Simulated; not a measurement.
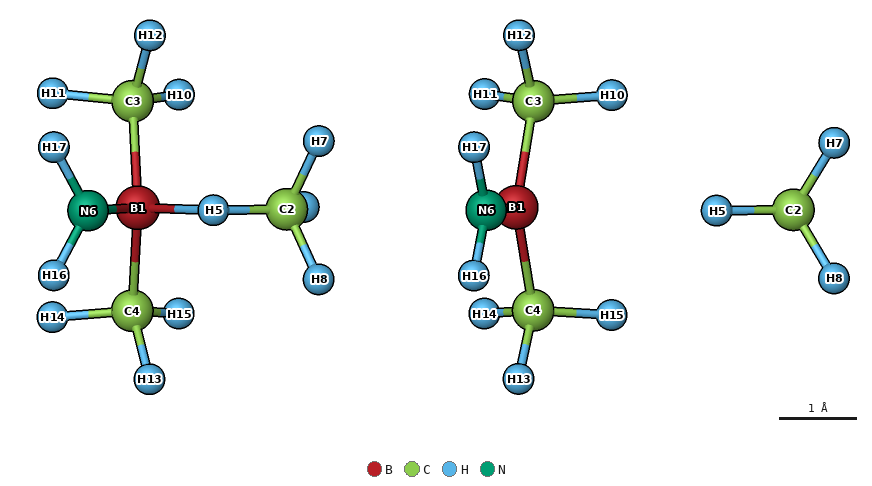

Two geometries of C3H12BN (started from a transition state, displaced along its imaginary mode), drawn at one scale. One is the start of a relaxation, the other its converged end. A ball-and-stick model, seen at a tilt.

All numbers below come from RKS PBE0-D4/def2-TZVP. Settings: force threshold 0.005 eV/Å; at most 200 steps.

Question: Which geometry has the lower energy?

Answer: The right one is the relaxed one. Over 20 geometry steps the energy falls by 41.5 kcal/mol. Largest force component: 2.9 eV/Å at the start, 0.0033 eV/Å at the end. The forces were under the threshold at step 14 (counted from 0), but the run went on from there. The largest moves after the best rigid fit, 1.05 Å, are those of H atoms. Largest moves by element: H 1.05 Å, C 0.95 Å, B 0.77 Å, N 0.52 Å. Some distances before and after: B–C 2.050 → 3.759 Å, B–H 1.474 → 2.965 Å, B–N 1.499 → 1.399 Å, B–C 1.596 → 1.577 Å. Among the angles between lasting bonds that change: H–C–H 127.7° → 109.4°, H–C–H 100.2° → 109.6°, B–C–H 116.4° → 110.5°.

Cost: the PBE0-D4/def2-TZVP run behind this (17 atoms in its input) took 27 s of wall time on 8 threads of Intel Xeon 6975P-C. Command: `dft run in.yaml --threads 8 --pin off --events-out ev --progress --plain --max-ram 19148MiB`. The host was shared, so the time is rough. The program was a development build.
